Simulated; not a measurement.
## Geometry relaxation of YbPt₂Si₂ (part 1 of 2)

System: YbPt₂Si₂ (I4/mmm, 5 atoms in the cell).
Method: DFT r2SCAN, scalar-relativistic, plane waves, PAW, no spin polarisation.

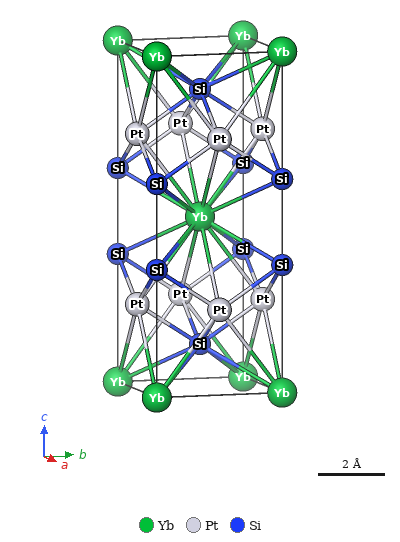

Figure 1. The input geometry (ball-and-stick view of the cell 2 times as large as that of the calculation, set on its symmetry axes, seen slightly off an axis). An atom can appear more than once, as a periodic image.

## The input
```yaml
crystal:
  lattice:
    - [-2.0030542889, 2.0030542889, 5.2456223703]
    - [2.0030542889, -2.0030542889, 5.2456223703]
    - [2.0030542889, 2.0030542889, -5.2456223703]
  atoms:
    - { symbol: Yb, position: [0.0, 0.0, 0.0] }
    - { symbol: Pt, position: [0.75, 0.25, 0.5] }
    - { symbol: Pt, position: [0.25, 0.75, 0.5] }
    - { symbol: Si, position: [0.374, 0.374, 0.0] }
    - { symbol: Si, position: [0.626, 0.626, 0.0] }
basis:
  ecutwfc: 500
  ecutrho_ratio: 4
kpoints:
  mp_grid: { grid: [10, 10, 10] }
hamiltonian:
  xc: r2scan
scf:
  occupations: { method: gaussian, width: 0.05 }
output:
  forces: true
  stress: true
  eigenvalues: true
relax:
  f_tol: 0.02
  max_steps: 40
  cell: { stress_tol: 0.2, fix: [volume] }
```

Run on 8 threads of Arm Neoverse V1, 24 GiB of memory available, shared host.

Command:
```bash
dft run input.yaml --threads 8 --pin off --max-ram 15360MiB --backend cpu --events-out ev --progress --plain --runs-dir out
```

## What the program printed
```
basis.fft_grid_basis auto: the FFT boxes are laid along the combinations [[1, 0, 1], [0, 1, 1], [0, 0, 1]] of the cell's own vectors, 4.006, 4.006 and 5.962 Å long. The dense box has 30×30×45 points. Along the cell's own vectors, as sized, it would have 45×45×45, 2.25 times as many. Of the 16 symmetry operations that the crystal satisfies within crystal.symmetry.tolerance (time reversal apart; of a slab, those that keep its plane) the dense box along the cell's own vectors carries 16, and the one as laid loses 12 of those. basis.fft_grid_basis: typed keeps the cell's own vectors: state it where this run's energies or levels are differenced outside the engine with another run's, or held beside a run that keeps those vectors.
Engine: dft, aarch64-unknown-linux-gnu
Pseudopotentials: kind: paw
Pseudopotential: Yb, paw, valence charge 24, recommended cutoff 500 eV (meta_gga), Yb.paw
Pseudopotential: Pt, paw, valence charge 18, recommended cutoff 500 eV (meta_gga), Pt.paw
Pseudopotential: Si, paw, valence charge 4, recommended cutoff 500 eV (meta_gga), Si.paw
Functional definition: r2SCAN
  parameter k0 = 0.174
  parameter k1 = 0.065
  parameter a1 = 4.9479
  exchange = r2scan_x(k0 = k0, k1 = k1, a1 = a1)
  correlation = r2scan_c
Crystal: 5 atoms, lattice volume = 84.187 Å³
Basis set: ecut = 500 eV, 2139 PW (Γ), FFT grids on a1+a3, a2+a3, a3, exchange–correlation on 120×120×180 points (64 copies of the dense FFT grid, shifted against one another)
Bands: 41, of which v1, the nominal top of the filled ones, is band 34 counted from 1 (33 counted from 0)
Symmetry: 16 space group operations
Space group: I4/mmm (ITA 139), of the structure as read, at distance tolerance 4.4e-5 Å
k-points: 102 of 1000
Non-local potential: Yb, projectors of the file, l = 0: 3, l = 1: 2, l = 2: 2, l = 3: 3
Non-local potential: Pt, projectors of the file, l = 0: 3, l = 1: 2, l = 2: 2, l = 3: 1
Non-local potential: Si, projectors of the file, l = 0: 2, l = 1: 2, l = 2: 2
PAW form: soft (Blöchl's): semilocal exchange-correlation on the pseudo side does not see the compensation charge
PAW frozen core: Yb, regenerated for the run's functional (the file was generated under x = pbe(κ = 0.804, μ = 0.2195149727645171), c = pbe(β = 0.06672455060314922))
PAW frozen core: Pt, regenerated for the run's functional (the file was generated under x = pbe(κ = 0.804, μ = 0.2195149727645171), c = pbe(β = 0.06672455060314922))
PAW frozen core: Si, regenerated for the run's functional (the file was generated under x = pbe(κ = 0.804, μ = 0.2195149727645171), c = pbe(β = 0.06672455060314922))
PAW one-centre angular grid: Yb, 2702 points (default); XC on 160 Gauss nodes
PAW one-centre angular grid: Pt, 590 points (default); XC on 160 Gauss nodes
PAW one-centre angular grid: Si, 302 points (default); XC on 160 Gauss nodes
Initial density: superposition of atomic densities (neutral atoms: chi_scale 0, normalization atom), corrected by the library's trained network
Initial wavefunctions: pseudopotential atomic-orbital guess
Functional: x = r2scan, c = r2scan; τ floored in thin density (d = 2e-4 eV/Å³)
SCF iter   1: F=—  HF=-40162.335794 eV  |F-HF|=—  |Δ(HF+E_count)|=         —  Δρ=3.25e-2  dr2=8.22e-1  dr2_τ=6.62e-2  ethr=1.77e-3  ⟨swp⟩=6.7  Hψ=18542  notcnv=0  defer=18
preconditioner: auto → Kerker (q_TF=auto, 2.633 Å⁻¹)  [metal: Δε(μ)=0.014 eV  Ē_g=9.912 eV  σ=0.050 eV  W_gap=0.15  n_scr=32 (ndim 8)  ℏωp=28.6 eV  f_vac=0.000  D(μ)=3.07/eV (n_scr^D=32)]
SCF iter   2: F=—  HF=-40165.432181 eV  |F-HF|=—  |Δ(HF+E_count)|=    3.10e0  Δρ=3.28e-1  dr2=9.28e1  dr2_τ=2.27e-1  ethr=1.21e-3  ⟨swp⟩=4.9  Hψ=9601  notcnv=0  defer=222  recentre
SCF iter   3: F=—  HF=-40162.341249 eV  |F-HF|=—  |Δ(HF+E_count)|=    3.09e0  Δρ=2.73e-2  dr2=5.77e-1  dr2_τ=8.87e-3  ethr=1.21e-3  ⟨swp⟩=4.0  Hψ=10781  notcnv=0  defer=127
SCF iter   4: F=—  HF=-40162.266859 eV  |F-HF|=—  |Δ(HF+E_count)|=   7.44e-2  Δρ=1.37e-2  dr2=1.48e-1  dr2_τ=8.46e-4  ethr=8.49e-4  ⟨swp⟩=2.7  Hψ=5987  notcnv=0  defer=176
SCF iter   5: F=—  HF=-40162.253828 eV  |F-HF|=—  |Δ(HF+E_count)|=   1.30e-2  Δρ=6.70e-3  dr2=3.84e-2  dr2_τ=1.55e-3  ethr=2.18e-4  ⟨swp⟩=2.1  Hψ=7418  notcnv=0  defer=186
SCF iter   6: F=—  HF=-40162.251471 eV  |F-HF|=—  |Δ(HF+E_count)|=   2.36e-3  Δρ=1.85e-3  dr2=2.52e-3  dr2_τ=3.92e-5  ethr=5.65e-5  ⟨swp⟩=2.0  Hψ=5392  notcnv=0  defer=186
SCF iter   7: F=—  HF=-40162.254819 eV  |F-HF|=—  |Δ(HF+E_count)|=   3.35e-3  Δρ=8.09e-3  dr2=5.80e-2  dr2_τ=1.82e-4  ethr=3.71e-6  ⟨swp⟩=2.0  Hψ=6947  notcnv=0  defer=185
SCF iter   8: F=—  HF=-40162.253398 eV  |F-HF|=—  |Δ(HF+E_count)|=   1.42e-3  Δρ=5.45e-3  dr2=2.59e-2  dr2_τ=4.08e-5  ethr=3.71e-6  ⟨swp⟩=1.1  Hψ=4875  notcnv=0  defer=177
SCF iter   9: F=—  HF=-40162.252488 eV  |F-HF|=—  |Δ(HF+E_count)|=   9.10e-4  Δρ=3.07e-3  dr2=8.37e-3  dr2_τ=1.11e-5  ethr=3.71e-6  ⟨swp⟩=1.0  Hψ=4004  notcnv=0  defer=177
SCF iter  10: F=—  HF=-40162.251983 eV  |F-HF|=—  |Δ(HF+E_count)|=   5.05e-4  Δρ=1.71e-4  dr2=4.61e-5  dr2_τ=1.04e-6  ethr=3.71e-6  ⟨swp⟩=1.1  Hψ=4030  notcnv=0  defer=177
SCF iter  11: F=—  HF=-40162.251982 eV  |F-HF|=—  |Δ(HF+E_count)|=   1.32e-6  Δρ=1.35e-4  dr2=2.40e-5  dr2_τ=4.53e-7  ethr=6.78e-8  ⟨swp⟩=2.0  Hψ=7228  notcnv=0  defer=177
SCF iter  12: F=—  HF=-40162.251988 eV  |F-HF|=—  |Δ(HF+E_count)|=   5.99e-6  Δρ=3.16e-4  dr2=8.42e-5  dr2_τ=2.39e-7  ethr=3.52e-8  ⟨swp⟩=2.0  Hψ=6728  notcnv=0  defer=177  recentre
SCF iter  13: F=—  HF=-40162.251983 eV  |F-HF|=—  |Δ(HF+E_count)|=   5.32e-6  Δρ=6.68e-5  dr2=4.62e-6  dr2_τ=3.67e-8  ethr=3.52e-8  ⟨swp⟩=2.0  Hψ=4824  notcnv=0  defer=177
SCF iter  14: F=—  HF=-40162.251982 eV  |F-HF|=—  |Δ(HF+E_count)|=   1.41e-7  Δρ=3.43e-5  dr2=1.05e-6  dr2_τ=5.57e-9  ethr=6.80e-9  ⟨swp⟩=1.3  Hψ=4086  notcnv=0  defer=177
SCF iter  15: F=-40162.251982 eV  HF=-40162.251982 eV  |F-HF|=5.98e-9  |Δ(HF+E_count)|=   5.54e-8  Δρ=3.99e-6  dr2=1.36e-8  dr2_τ=3.87e-10  ethr=1.47e-10  ⟨swp⟩=10.2  Hψ=23768  notcnv=0
SCF 1 converged in 15 iterations: F = -40162.251982 eV  dr2 = 1.36e-8
  greatest PAW one-centre occupation: 1.000 electrons in one spin orbital (limit 2), on the Pt atom at site 2 (counted from 0), in its partial waves of l = 0
relax step   1: F+E_penalty+E_count = -40162.25198233 eV  Δ(F+E_penalty+E_count) = +0.000e0 eV  max|allowed force component| = 1.789e0 eV/Å  Δτ_max = 0.0000 Å  P = +6.203 GPa  Ω = 84.187 Å³  fix = [volume]  reactions: volume +6.203 GPa  (15 SCF iters, dr2 threshold 1.00e-7 eV, accepted)
Basis set: ecut = 500 eV, 2131 PW (Γ), FFT grids on a1+a3, a2+a3, a3, exchange–correlation on 120×120×180 points (64 copies of the dense FFT grid, shifted against one another)
Initial density: handed on by an earlier stage of this run
Initial wavefunctions: those handed on with the density
iter 1 solved again at ethr=3.76e-4 eV; its pass at ethr=3.10e-3 eV (dr2=2.56e-1 eV) is discarded
SCF iter   1: F=—  HF=-40162.403977 eV  |F-HF|=—  |Δ(HF+E_count)|=         —  Δρ=1.75e-2  dr2=2.62e-1  dr2_τ=3.38e-1  ethr=3.76e-4  ⟨swp⟩=2.0  Hψ=23130  notcnv=0
preconditioner: auto → Kerker (q_TF=auto, 2.633 Å⁻¹)  [metal: Δε(μ)=0.004 eV  Ē_g=9.606 eV  σ=0.050 eV  W_gap=0.04  n_scr=32 (ndim 8)  ℏωp=28.6 eV  f_vac=0.000  D(μ)=5.11/eV (n_scr^D=44)]
SCF iter   2: F=—  HF=-40162.919753 eV  |F-HF|=—  |Δ(HF+E_count)|=   5.16e-1  Δρ=4.26e-2  dr2=1.48e0  dr2_τ=1.06e-2  ethr=3.76e-4  ⟨swp⟩=4.0  Hψ=8549  notcnv=0  recentre
SCF iter   3: F=—  HF=-40162.640134 eV  |F-HF|=—  |Δ(HF+E_count)|=   2.80e-1  Δρ=5.24e-3  dr2=3.66e-2  dr2_τ=3.79e-4  ethr=3.76e-4  ⟨swp⟩=3.2  Hψ=8586  notcnv=0  defer=183
SCF iter   4: F=—  HF=-40162.639587 eV  |F-HF|=—  |Δ(HF+E_count)|=   5.46e-4  Δρ=1.22e-2  dr2=1.26e-1  dr2_τ=1.21e-3  ethr=5.38e-5  ⟨swp⟩=2.7  Hψ=6365  notcnv=0  defer=178  recentre
SCF iter   5: F=—  HF=-40162.635619 eV  |F-HF|=—  |Δ(HF+E_count)|=   3.97e-3  Δρ=3.24e-3  dr2=1.23e-2  dr2_τ=1.06e-4  ethr=5.38e-5  ⟨swp⟩=1.8  Hψ=4124  notcnv=0  defer=178
SCF iter   6: F=—  HF=-40162.634220 eV  |F-HF|=—  |Δ(HF+E_count)|=   1.40e-3  Δρ=2.84e-3  dr2=7.06e-3  dr2_τ=2.89e-5  ethr=1.81e-5  ⟨swp⟩=1.8  Hψ=4165  notcnv=0  defer=178
SCF iter   7: F=—  HF=-40162.633711 eV  |F-HF|=—  |Δ(HF+E_count)|=   5.09e-4  Δρ=1.17e-3  dr2=1.13e-3  dr2_τ=1.05e-5  ethr=1.04e-5  ⟨swp⟩=1.0  Hψ=4008  notcnv=0  defer=178
SCF iter   8: F=—  HF=-40162.634167 eV  |F-HF|=—  |Δ(HF+E_count)|=   4.55e-4  Δρ=3.29e-3  dr2=9.18e-3  dr2_τ=2.81e-5  ethr=1.66e-6  ⟨swp⟩=2.0  Hψ=5354  notcnv=0  defer=178  recentre
SCF iter   9: F=—  HF=-40162.633698 eV  |F-HF|=—  |Δ(HF+E_count)|=   4.69e-4  Δρ=4.55e-4  dr2=1.68e-4  dr2_τ=1.11e-6  ethr=1.66e-6  ⟨swp⟩=2.0  Hψ=4738  notcnv=0  defer=178
SCF iter  10: F=—  HF=-40162.633697 eV  |F-HF|=—  |Δ(HF+E_count)|=   1.07e-6  Δρ=8.23e-5  dr2=7.39e-6  dr2_τ=2.49e-7  ethr=2.47e-7  ⟨swp⟩=1.3  Hψ=4045  notcnv=0  defer=178
SCF iter  11: F=—  HF=-40162.633697 eV  |F-HF|=—  |Δ(HF+E_count)|=   2.79e-7  Δρ=7.45e-5  dr2=4.99e-6  dr2_τ=2.70e-8  ethr=1.09e-8  ⟨swp⟩=2.2  Hψ=6544  notcnv=0  defer=178
SCF iter  12: F=-40162.633696 eV  HF=-40162.633697 eV  |F-HF|=1.57e-7  |Δ(HF+E_count)|=   2.33e-7  Δρ=1.59e-5  dr2=2.24e-7  dr2_τ=6.69e-9  ethr=7.35e-10  ⟨swp⟩=10.2  Hψ=22698  notcnv=0
SCF 2 converged in 12 iterations: F = -40162.633696 eV  dr2 = 2.24e-7
relax step   2: F+E_penalty+E_count = -40162.63369643 eV  Δ(F+E_penalty+E_count) = -3.817e-1 eV  max|allowed force component| = 4.082e-1 eV/Å  Δτ_max = 0.0720 Å  P = +1.977 GPa  Ω = 84.187 Å³  energy of the carried Pulay correction = +9.243e-16 eV  fix = [volume]  reactions: volume +1.977 GPa  (12 SCF iters, dr2 threshold 5.00e-7 eV, accepted)
Basis set: ecut = 500 eV, 2137 PW (Γ), FFT grids on a1+a3, a2+a3, a3, exchange–correlation on 120×120×180 points (64 copies of the dense FFT grid, shifted against one another)
iter 1 solved again at ethr=4.51e-5 eV; its pass at ethr=3.10e-3 eV (dr2=3.06e-2 eV) is discarded
SCF iter   1: F=—  HF=-40162.605019 eV  |F-HF|=—  |Δ(HF+E_count)|=         —  Δρ=5.89e-3  dr2=3.07e-2  dr2_τ=5.69e-2  ethr=4.51e-5  ⟨swp⟩=2.4  Hψ=24638  notcnv=0
preconditioner: auto → Kerker (q_TF=auto, 2.633 Å⁻¹)  [metal: Δε(μ)=0.021 eV  Ē_g=9.628 eV  σ=0.050 eV  W_gap=0.24  n_scr=32 (ndim 8)  ℏωp=28.6 eV  f_vac=0.000  D(μ)=3.59/eV (n_scr^D=32)]
SCF iter   2: F=—  HF=-40162.686140 eV  |F-HF|=—  |Δ(HF+E_count)|=   8.11e-2  Δρ=2.14e-2  dr2=3.79e-1  dr2_τ=2.10e-3  ethr=4.51e-5  ⟨swp⟩=3.3  Hψ=9047  notcnv=0  recentre
SCF iter   3: F=—  HF=-40162.649334 eV  |F-HF|=—  |Δ(HF+E_count)|=   3.68e-2  Δρ=3.47e-3  dr2=1.13e-2  dr2_τ=9.03e-5  ethr=4.51e-5  ⟨swp⟩=3.0  Hψ=8893  notcnv=0  defer=183
SCF iter   4: F=—  HF=-40162.648750 eV  |F-HF|=—  |Δ(HF+E_count)|=   5.84e-4  Δρ=1.90e-3  dr2=3.59e-3  dr2_τ=5.00e-5  ethr=1.66e-5  ⟨swp⟩=1.4  Hψ=4120  notcnv=0  defer=183
SCF iter   5: F=—  HF=-40162.648303 eV  |F-HF|=—  |Δ(HF+E_count)|=   4.47e-4  Δρ=2.59e-3  dr2=6.17e-3  dr2_τ=3.36e-5  ethr=5.28e-6  ⟨swp⟩=2.0  Hψ=6049  notcnv=0  defer=183
SCF iter   6: F=—  HF=-40162.647820 eV  |F-HF|=—  |Δ(HF+E_count)|=   4.83e-4  Δρ=1.51e-3  dr2=1.91e-3  dr2_τ=1.25e-5  ethr=5.28e-6  ⟨swp⟩=2.0  Hψ=5746  notcnv=0  defer=183
SCF iter   7: F=—  HF=-40162.647828 eV  |F-HF|=—  |Δ(HF+E_count)|=   8.77e-6  Δρ=1.48e-3  dr2=1.86e-3  dr2_τ=7.20e-6  ethr=2.81e-6  ⟨swp⟩=1.4  Hψ=4122  notcnv=0  defer=183
SCF iter   8: F=—  HF=-40162.647738 eV  |F-HF|=—  |Δ(HF+E_count)|=   9.01e-5  Δρ=3.38e-4  dr2=1.05e-4  dr2_τ=1.03e-6  ethr=2.74e-6  ⟨swp⟩=1.2  Hψ=4025  notcnv=0  defer=183
SCF iter   9: F=—  HF=-40162.647740 eV  |F-HF|=—  |Δ(HF+E_count)|=   1.35e-6  Δρ=8.70e-5  dr2=4.83e-6  dr2_τ=3.30e-7  ethr=1.54e-7  ⟨swp⟩=1.8  Hψ=5673  notcnv=0  defer=183
SCF iter  10: F=—  HF=-40162.647740 eV  |F-HF|=—  |Δ(HF+E_count)|=   1.38e-7  Δρ=1.02e-4  dr2=5.72e-6  dr2_τ=3.85e-7  ethr=7.10e-9  ⟨swp⟩=2.0  Hψ=6499  notcnv=0  defer=183
SCF iter  11: F=—  HF=-40162.647740 eV  |F-HF|=—  |Δ(HF+E_count)|=   5.04e-7  Δρ=2.93e-5  dr2=6.42e-7  dr2_τ=1.20e-8  ethr=7.10e-9  ⟨swp⟩=2.0  Hψ=5732  notcnv=0  defer=183
SCF iter  12: F=-40162.647740 eV  HF=-40162.647740 eV  |F-HF|=1.05e-7  |Δ(HF+E_count)|=   8.29e-8  Δρ=1.40e-5  dr2=1.93e-7  dr2_τ=1.50e-9  ethr=7.35e-10  ⟨swp⟩=10.7  Hψ=23558  notcnv=0
SCF 3 converged in 12 iterations: F = -40162.647740 eV  dr2 = 1.93e-7
relax step   3: F+E_penalty+E_count = -40162.64774022 eV  Δ(F+E_penalty+E_count) = -1.404e-2 eV  max|allowed force component| = 2.755e-1 eV/Å  Δτ_max = 0.0177 Å  P = +1.556 GPa  Ω = 84.187 Å³  energy of the carried Pulay correction = +6.081e-18 eV  fix = [volume]  reactions: volume +1.556 GPa  (12 SCF iters, dr2 threshold 5.00e-7 eV, accepted)
iter 1 solved again at ethr=5.82e-6 eV; its pass at ethr=3.10e-3 eV (dr2=3.96e-3 eV) is discarded
SCF iter   1: F=—  HF=-40162.651291 eV  |F-HF|=—  |Δ(HF+E_count)|=         —  Δρ=1.85e-3  dr2=4.00e-3  dr2_τ=1.42e-3  ethr=5.82e-6  ⟨swp⟩=2.2  Hψ=19380  notcnv=0
preconditioner: auto → Kerker (q_TF=auto, 2.633 Å⁻¹)  [metal: Δε(μ)=0.028 eV  Ē_g=9.664 eV  σ=0.050 eV  W_gap=0.31  n_scr=32 (ndim 8)  ℏωp=28.6 eV  f_vac=0.000  D(μ)=4.02/eV (n_scr^D=32)]
SCF iter   2: F=—  HF=-40162.655749 eV  |F-HF|=—  |Δ(HF+E_count)|=   4.46e-3  Δρ=9.33e-3  dr2=7.62e-2  dr2_τ=2.30e-4  ethr=5.82e-6  ⟨swp⟩=2.1  Hψ=7150  notcnv=0  recentre
SCF iter   3: F=—  HF=-40162.652252 eV  |F-HF|=—  |Δ(HF+E_count)|=   3.50e-3  Δρ=1.73e-3  dr2=3.24e-3  dr2_τ=1.64e-5  ethr=5.82e-6  ⟨swp⟩=2.1  Hψ=7104  notcnv=0
SCF iter   4: F=—  HF=-40162.652029 eV  |F-HF|=—  |Δ(HF+E_count)|=   2.23e-4  Δρ=9.05e-4  dr2=1.39e-3  dr2_τ=4.69e-6  ethr=4.77e-6  ⟨swp⟩=1.0  Hψ=4190  notcnv=0
SCF iter   5: F=—  HF=-40162.651774 eV  |F-HF|=—  |Δ(HF+E_count)|=   2.54e-4  Δρ=4.36e-4  dr2=3.65e-4  dr2_τ=1.55e-6  ethr=2.04e-6  ⟨swp⟩=1.6  Hψ=4334  notcnv=0
SCF iter   6: F=—  HF=-40162.651695 eV  |F-HF|=—  |Δ(HF+E_count)|=   7.95e-5  Δρ=3.49e-4  dr2=8.89e-5  dr2_τ=1.51e-6  ethr=5.36e-7  ⟨swp⟩=2.0  Hψ=6860  notcnv=0
SCF iter   7: F=—  HF=-40162.651693 eV  |F-HF|=—  |Δ(HF+E_count)|=   1.71e-6  Δρ=1.64e-4  dr2=2.97e-5  dr2_τ=2.10e-7  ethr=1.31e-7  ⟨swp⟩=2.2  Hψ=6278  notcnv=0  defer=1
SCF iter   8: F=—  HF=-40162.651695 eV  |F-HF|=—  |Δ(HF+E_count)|=   1.75e-6  Δρ=2.67e-4  dr2=6.64e-5  dr2_τ=2.68e-7  ethr=4.37e-8  ⟨swp⟩=1.3  Hψ=4296  notcnv=0  defer=1  recentre
SCF iter   9: F=—  HF=-40162.651692 eV  |F-HF|=—  |Δ(HF+E_count)|=   2.65e-6  Δρ=8.29e-5  dr2=7.47e-6  dr2_τ=6.91e-8  ethr=4.37e-8  ⟨swp⟩=1.0  Hψ=4187  notcnv=0  defer=1
SCF iter  10: F=—  HF=-40162.651692 eV  |F-HF|=—  |Δ(HF+E_count)|=   8.96e-8  Δρ=3.27e-5  dr2=1.02e-6  dr2_τ=2.16e-8  ethr=1.10e-8  ⟨swp⟩=2.0  Hψ=5702  notcnv=0  defer=1
SCF iter  11: F=—  HF=-40162.651692 eV  |F-HF|=—  |Δ(HF+E_count)|=   2.14e-8  Δρ=2.18e-5  dr2=4.25e-7  dr2_τ=5.38e-9  ethr=7.35e-10  ⟨swp⟩=7.5  Hψ=22640  notcnv=0
SCF iter  12: F=-40162.651692 eV  HF=-40162.651692 eV  |F-HF|=1.94e-7  |Δ(HF+E_count)|=   7.91e-9  Δρ=7.73e-6  dr2=5.67e-8  dr2_τ=3.23e-10  ethr=6.25e-10  ⟨swp⟩=4.6  Hψ=13876  notcnv=0
SCF 4 converged in 12 iterations: F = -40162.651692 eV  dr2 = 5.67e-8
relax step   4: F+E_penalty+E_count = -40162.65169205 eV  Δ(F+E_penalty+E_count) = -3.952e-3 eV  max|allowed force component| = 5.108e-2 eV/Å  Δτ_max = 0.0137 Å  P = +1.937 GPa  Ω = 84.187 Å³  energy of the carried Pulay correction = +1.216e-17 eV  fix = [volume]  reactions: volume +1.937 GPa  (12 SCF iters, dr2 threshold 5.00e-7 eV, accepted)
Basis set: ecut = 500 eV, 2153 PW (Γ), FFT grids on a1+a3, a2+a3, a3, exchange–correlation on 120×120×180 points (64 copies of the dense FFT grid, shifted against one another)
iter 1 solved again at ethr=4.69e-7 eV; its pass at ethr=3.10e-3 eV (dr2=3.19e-4 eV) is discarded
```
